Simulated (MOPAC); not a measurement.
# Geometry relaxation of CF₂GaN

System: CF₂GaN.
Method: PM6-D3H4X, closed shell, dispersion D3H4X, COSMO solvent dmso (MOPAC 23.2.5).

The geometry comes from this level: GFN2-xTB.

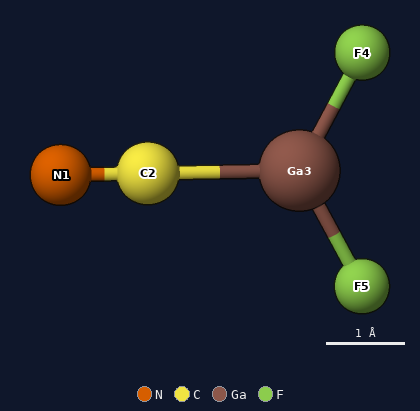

Fig. 1: The structure as given in the input (ball-and-stick view, seen at an oblique angle; atoms are numbered from 1 in the order of the input). Sticks mark near contacts.

### Summary

| quantity | value |
| --- | --- |
| outcome | converged |
| heat of formation | −103.60 kcal/mol |
| basis functions | 20 |
| largest force | 0.026 eV/Å |
| HOMO | −13.14 eV |
| LUMO | −1.51 eV |
| dipole moment | 0.27 D |
| hardware | 1 thread of AMD EPYC (Zen 3), 64 GiB of memory available, shared host |
| peak memory | 0.071 GiB |

MOPAC's energies along a path are heats of formation.

### Input (input.mop)
```
PM6-D3H4X GNORM=1 CYCLES=200 EPS=46.8 EF SINGLET AUX(PRECISION=6) T=10M THREADS=1
CF2GaN, PM6-D3H4X

N      1.380250 +1    -1.362130 +1     1.455350 +1
C      0.731120 +1    -0.722230 +1     0.774280 +1
Ga    -0.394910 +1     0.388870 +1    -0.414410 +1
F     -1.786080 +1    -0.347790 +1    -1.148440 +1
F      0.069610 +1     2.043280 +1    -0.666790 +1
```

Launched with:
```bash
mopac input.mop
```

### What the program printed
```
MOPAC v23.2.5
PM6-D3H4X CALCULATION RESULTS

 *  PM6-D3H4   - CORRECT DISPERSION AND HYDROGEN BOND TERMS USING THE D3H4 METHOD
 *  SINGLET    - SPIN STATE DEFINED AS A SINGLET
 *  EPS=46.8   - USE COSMO IMPLICIT SOLVATION MODEL
 *  EF         - USE EF ROUTINE FOR MINIMUM SEARCH
 *  THREADS=1  - MULTI-THREADING NOT USED
 *  CYCLES=    - DO A MAXIMUM OF 200 STEPS
 *  GNORM      - EXIT WHEN GRADIENT NORM DROPS BELOW 1.000
 *  AUX        - OUTPUT AUXILIARY INFORMATION
PM6-D3H4X GNORM=1 CYCLES=200 EPS=46.8 EF SINGLET AUX(PRECISION=6) T=10M THREADS=1
 CF2GaN, PM6-D3H4X

   ATOM   CHEMICAL          X               Y               Z
  NUMBER   SYMBOL      (ANGSTROMS)     (ANGSTROMS)     (ANGSTROMS)

     1       N          1.38025000  *  -1.36213000  *   1.45535000  *
     2       C          0.73112000  *  -0.72223000  *   0.77428000  *
     3      Ga         -0.39491000  *   0.38887000  *  -0.41441000  *
     4       F         -1.78608000  *  -0.34779000  *  -1.14844000  *
     5       F          0.06961000  *   2.04328000  *  -0.66679000  *

          CARTESIAN COORDINATES

    NO.       ATOM           X           Y           Z

     1         N          1.3802     -1.3621      1.4554
     2         C          0.7311     -0.7222      0.7743
     3        Ga         -0.3949      0.3889     -0.4144
     4         F         -1.7861     -0.3478     -1.1484
     5         F          0.0696      2.0433     -0.6668

           Empirical Formula: C N Ga F2  =     5 atoms

      MOLECULAR POINT GROUP   :   C2v

 SINGLET STATE CALCULATION

      RHF CALCULATION, NO. OF DOUBLY OCCUPIED LEVELS = 13

          Geometry optimization using EF

          DIAGONAL MATRIX USED AS START HESSIAN
```

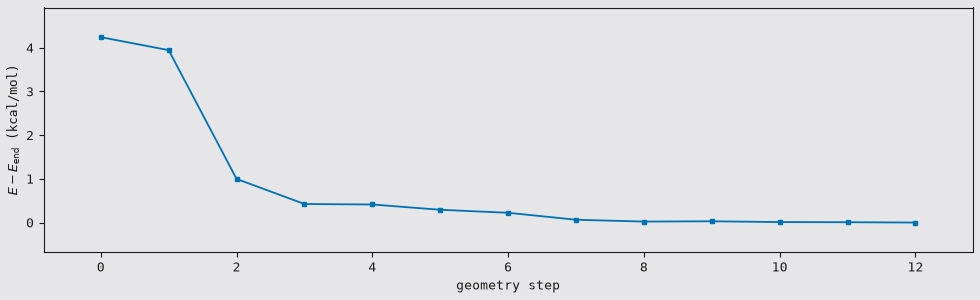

Fig. 2: Progress of the relaxation, step by step (steps are counted from 0).

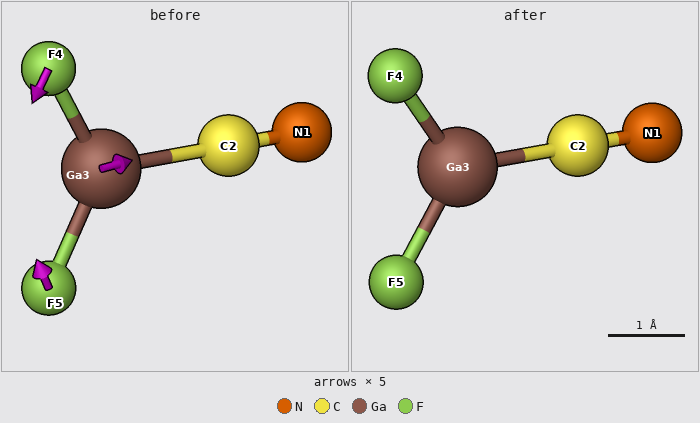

Fig. 3: Before (left) and after (right) the relaxation, at one scale (ball-and-stick view, seen at a tilt). The pink arrows give the displacements, magnified 5 times. Over 12 geometry steps the energy falls by 4.24 kcal/mol. The largest force component goes from 2.3 to 0.017 eV/Å. The largest moves after the best rigid fit, 0.11 Å, are those of Ga3 and F4. Largest moves by element: F 0.11 Å, Ga 0.11 Å, C 0.01 Å, N 0.01 Å. Distances before and after: C2–Ga3 1.979 → 1.862 Å, N1–C2 1.138 → 1.152 Å. Among the angles that change: F4–Ga3–F5 123.8° → 112.1°, C2–Ga3–F4 118.1° → 124.4°. (Atoms are counted from 1 in the order of the input.)

```
 CYCLE:     1 TIME:   0.016 TIME LEFT: 10.00M  GRAD.:   113.563 HEAT: -99.35559
 CYCLE:     2 TIME:   0.016 TIME LEFT: 10.00M  GRAD.:   142.798 HEAT: -99.65270
 CYCLE:     3 TIME:   0.004 TIME LEFT: 10.00M  GRAD.:    28.838 HEAT: -102.6008
 CYCLE:     4 TIME:   0.004 TIME LEFT: 10.00M  GRAD.:    24.612 HEAT: -103.1747
 CYCLE:     5 TIME:   0.008 TIME LEFT: 10.00M  GRAD.:    19.781 HEAT: -103.1857
 CYCLE:     6 TIME:   0.004 TIME LEFT: 10.00M  GRAD.:     6.282 HEAT: -103.3066
 CYCLE:     7 TIME:   0.008 TIME LEFT: 10.00M  GRAD.:     4.983 HEAT: -103.3758
 CYCLE:     8 TIME:   0.004 TIME LEFT: 10.00M  GRAD.:     8.408 HEAT: -103.5347
 CYCLE:     9 TIME:   0.004 TIME LEFT: 10.00M  GRAD.:     5.191 HEAT: -103.5771
 CYCLE:    10 TIME:   0.008 TIME LEFT: 10.00M  GRAD.:     3.242 HEAT: -103.5697
 CYCLE:    11 TIME:   0.004 TIME LEFT: 10.00M  GRAD.:     2.907 HEAT: -103.5883
 CYCLE:    12 TIME:   0.004 TIME LEFT: 10.00M  GRAD.:     1.740 HEAT: -103.5916
 CYCLE:    13 TIME:   0.008 TIME LEFT: 10.00M  GRAD.:     0.857 HEAT: -103.5993

     GRADIENT =  0.85650 IS LESS THAN CUTOFF =  1.00000

 -------------------------------------------------------------------------------
 PM6-D3H4X GNORM=1 CYCLES=200 EPS=46.8 EF SINGLET AUX(PRECISION=6) T=10M THREADS=1
 CF2GaN, PM6-D3H4X

     GEOMETRY OPTIMISED USING EIGENVECTOR FOLLOWING (EF).
     SCF FIELD WAS ACHIEVED

                              PM6-D3H4X CALCULATION

          FINAL HEAT OF FORMATION =       -103.59930 KCAL/MOL =    -433.45948 KJ/MOL
          VAN DER WAALS AREA      =        111.40 SQUARE ANGSTROMS

          DIELECTRIC ENERGY       =         -0.43894 EV
          COSMO AREA              =        111.40 SQUARE ANGSTROMS
          COSMO VOLUME            =         93.24 CUBIC ANGSTROMS

          GRADIENT NORM           =          0.85650          =       0.38304 PER ATOM
          IONIZATION POTENTIAL    =         13.143559 EV
          HOMO LUMO ENERGIES (EV) =        -13.144 -1.507
          NO. OF FILLED LEVELS    =         13
          MOLECULAR WEIGHT        =        133.7495         POINT GROUP:  C2v

          MOLECULAR DIMENSIONS (Angstroms)

            Atom       Atom       Distance
            F     4    N     1     4.24794
            F     5    N     1     2.70528
           Ga     3    F     4     0.01488

          SCF CALCULATIONS        =         17

          WALL-CLOCK TIME         =      0.098 SECONDS
          COMPUTATION TIME        =      0.083 SECONDS

   ATOM   CHEMICAL          X               Y               Z
  NUMBER   SYMBOL      (ANGSTROMS)     (ANGSTROMS)     (ANGSTROMS)

     1       N          1.37859264  *  -1.34772930  *   1.44561610  *
     2       C          0.71374682  *  -0.70644609  *   0.75715920  *
     3      Ga         -0.35145097  *   0.33853835  *  -0.35697920  *
     4       F         -1.76901265  *  -0.23768804  *  -1.18219157  *
     5       F         -0.01548259  *   2.00469210  *  -0.72109767  *

                             CARTESIAN COORDINATES

   1    N        1.378592642    -1.347729302     1.445616100
   2    C        0.713746824    -0.706446094     0.757159203
   3   Ga       -0.351450968     0.338538352    -0.356979203
   4    F       -1.769012647    -0.237688035    -1.182191566
   5    F       -0.015482595     2.004692099    -0.721097669

           Empirical Formula: C N Ga F2  =     5 atoms

      MOLECULAR POINT GROUP   :   C2v

                  EIGENVALUES
 -40.71485 -40.48120 -32.33106 -20.95427 -17.30678 -16.37033 -16.31263 -15.85412
 -15.81342 -14.89584 -14.50620 -14.10055 -13.14356  -1.50721  -0.84770   0.28917
   1.14403   2.17735   2.46968   4.89141

              NET ATOMIC CHARGES AND DIPOLE CONTRIBUTIONS

  ATOM NO.   TYPE          CHARGE      No. of ELECS.   s-Pop       p-Pop
    1          N          -0.192528        5.1925     1.79867     3.39386
    2          C           0.042120        3.9579     1.17731     2.78057
    3         Ga           0.789859        2.2101     1.09427     1.11587
    4          F          -0.318648        7.3186     1.96551     5.35314
    5          F          -0.320803        7.3208     1.96539     5.35542
 DIPOLE           X         Y         Z       TOTAL
 POINT-CHG.     0.268    -0.337     0.383     0.576
 HYBRID        -0.485     0.469    -0.483     0.830
 SUM           -0.218     0.131    -0.100     0.273

          ATOMIC ORBITAL ELECTRON POPULATIONS

     Atom    s        px        py        pz
    1  N   1.79867   1.13153   1.13295   1.12937
    2  C   1.17731   0.92654   0.92371   0.93032
    3 Ga   1.09427   0.37787   0.45502   0.28298
    4  F   1.96551   1.60037   1.91399   1.83879
    5  F   1.96539   1.94965   1.46491   1.94086

 *                    *
 * JOB ENDED NORMALLY *
 *                    *

 TOTAL JOB TIME:             0.10 SECONDS

 == MOPAC DONE ==
```

### Trajectory as extended XYZ (Å, eV, eV/Å), 13 frames, from step=0 to step=12
```
5
Properties=species:S:1:pos:R:3:forces:R:3 step=0 energy=-4.30847
N     1.3802   -1.3621    1.4553    0.8958  -0.8775   0.9466
C     0.7311   -0.7222    0.7743   -2.2186   2.1791  -2.3456
Ga   -0.3949    0.3889   -0.4144    1.4503  -1.4267   1.5478
F    -1.7861   -0.3478   -1.1484    0.0282   0.1855  -0.0477
F     0.0696    2.0433   -0.6668   -0.1558  -0.0604  -0.1012
5
Properties=species:S:1:pos:R:3:forces:R:3 step=1 energy=-4.32135
N     1.3857   -1.3691    1.4648   -2.7402   2.7427  -2.9453
C     0.7105   -0.6977    0.7442    1.9803  -2.0149   2.1753
Ga   -0.3864    0.3787   -0.4018    0.7593  -0.6710   0.7571
F    -1.7876   -0.3435   -1.1525    0.2359   0.2925   0.0665
F     0.0665    2.0450   -0.6711   -0.2354  -0.3493  -0.0536
5
Properties=species:S:1:pos:R:3:forces:R:3 step=2 energy=-4.44919
N     1.3672   -1.3464    1.4379   -0.4066   0.4145  -0.4389
C     0.7065   -0.6956    0.7452    0.0518  -0.0835   0.0946
Ga   -0.3749    0.3644   -0.3824    0.1724  -0.0531   0.0851
F    -1.7869   -0.3356   -1.1601    0.4846   0.3896   0.2262
F     0.0629    2.0433   -0.6783   -0.3022  -0.6675   0.0331
5
Properties=species:S:1:pos:R:3:forces:R:3 step=3 energy=-4.47408
N     1.3560   -1.3286    1.4249    0.3157  -0.3014   0.3414
C     0.6976   -0.6852    0.7394   -0.3457   0.3035  -0.3746
Ga   -0.3681    0.3601   -0.3840    0.0951  -0.4773   0.2608
F    -1.7717   -0.3168   -1.1504   -0.0339   0.1153  -0.0673
F     0.0515    2.0093   -0.6692   -0.0312   0.3599  -0.1603
5
Properties=species:S:1:pos:R:3:forces:R:3 step=4 energy=-4.47455
N     1.3572   -1.3269    1.4202   -0.0097   0.0213   0.0012
C     0.6922   -0.6800    0.7358    0.3211  -0.3525   0.3324
Ga   -0.3661    0.3477   -0.3707   -0.0937   0.4742  -0.2488
F    -1.7687   -0.3058   -1.1579   -0.0460   0.0961  -0.0553
F     0.0476    2.0162   -0.6801   -0.1716  -0.2391  -0.0295
5
Properties=species:S:1:pos:R:3:forces:R:3 step=5 energy=-4.47980
N     1.3612   -1.3319    1.4264   -0.0032   0.0038   0.0016
C     0.6977   -0.6876    0.7390    0.0812  -0.0993   0.0957
Ga   -0.3677    0.3537   -0.3731    0.0315   0.0381  -0.0200
F    -1.7709   -0.3066   -1.1596    0.0229   0.1340  -0.0179
F     0.0453    2.0159   -0.6819   -0.1324  -0.0766  -0.0595
5
Properties=species:S:1:pos:R:3:forces:R:3 step=6 energy=-4.48280
N     1.3649   -1.3346    1.4292    0.0317  -0.0326   0.0346
C     0.7005   -0.6921    0.7419   -0.0150   0.0051   0.0007
Ga   -0.3671    0.3538   -0.3702    0.0664  -0.0924   0.0411
F    -1.7701   -0.2983   -1.1636    0.0178   0.1181  -0.0136
F     0.0378    2.0134   -0.6881   -0.1009   0.0019  -0.0626
5
Properties=species:S:1:pos:R:3:forces:R:3 step=7 energy=-4.48969
N     1.3788   -1.3442    1.4372    0.0414  -0.0615   0.0433
C     0.7081   -0.7055    0.7533   -0.1263   0.1501  -0.1032
Ga   -0.3628    0.3489   -0.3563    0.1078  -0.2199   0.0727
F    -1.7664   -0.2627   -1.1806    0.0110   0.0554   0.0159
F     0.0079    2.0060   -0.7137   -0.0339   0.0759  -0.0287
5
Properties=species:S:1:pos:R:3:forces:R:3 step=8 energy=-4.49153
N     1.3841   -1.3480    1.4386    0.0136  -0.0441   0.0389
C     0.7092   -0.7074    0.7602   -0.0675   0.1046  -0.0829
Ga   -0.3590    0.3434   -0.3511    0.0945  -0.1064   0.0437
F    -1.7644   -0.2442   -1.1867   -0.0257   0.0063   0.0020
F    -0.0068    2.0028   -0.7242   -0.0149   0.0396  -0.0016
5
Properties=species:S:1:pos:R:3:forces:R:3 step=9 energy=-4.49121
N     1.3846   -1.3491    1.4383   -0.0436   0.0125  -0.0036
C     0.7088   -0.7051    0.7626    0.0717  -0.0396   0.0338
Ga   -0.3548    0.3397   -0.3490   -0.0475  -0.0089  -0.0704
F    -1.7651   -0.2360   -1.1890    0.0239   0.0083   0.0328
F    -0.0142    2.0009   -0.7276   -0.0045   0.0277   0.0074
5
Properties=species:S:1:pos:R:3:forces:R:3 step=10 energy=-4.49201
N     1.3830   -1.3485    1.4394   -0.0175  -0.0050   0.0293
C     0.7093   -0.7044    0.7622    0.0302  -0.0104  -0.0188
Ga   -0.3550    0.3386   -0.3526    0.0648   0.0606   0.0021
F    -1.7650   -0.2370   -1.1856   -0.0586  -0.0203  -0.0228
F    -0.0130    2.0029   -0.7247   -0.0189  -0.0249   0.0102
5
Properties=species:S:1:pos:R:3:forces:R:3 step=11 energy=-4.49216
N     1.3818   -1.3481    1.4408   -0.0097  -0.0097   0.0252
C     0.7105   -0.7051    0.7604    0.0079   0.0078  -0.0229
Ga   -0.3546    0.3394   -0.3536    0.0497   0.0181  -0.0015
F    -1.7662   -0.2388   -1.1848   -0.0295  -0.0052  -0.0065
F    -0.0123    2.0035   -0.7234   -0.0184  -0.0109   0.0057
5
Properties=species:S:1:pos:R:3:forces:R:3 step=12 energy=-4.49249
N     1.3786   -1.3477    1.4456   -0.0039  -0.0066  -0.0001
C     0.7137   -0.7064    0.7572   -0.0093   0.0127   0.0001
Ga   -0.3515    0.3385   -0.3570    0.0174  -0.0154  -0.0114
F    -1.7690   -0.2377   -1.1822    0.0083   0.0067   0.0113
F    -0.0155    2.0047   -0.7211   -0.0124   0.0026   0.0001
```

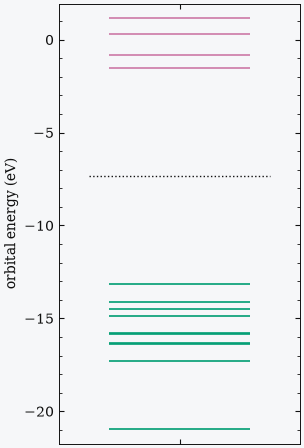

Fig. 4: Orbital energies near the frontier; the dotted line parts filled from empty levels, and levels within 0.02 eV of each other stand side by side. Highest filled −13.14 eV, lowest empty −1.51 eV, 11.63 eV apart.
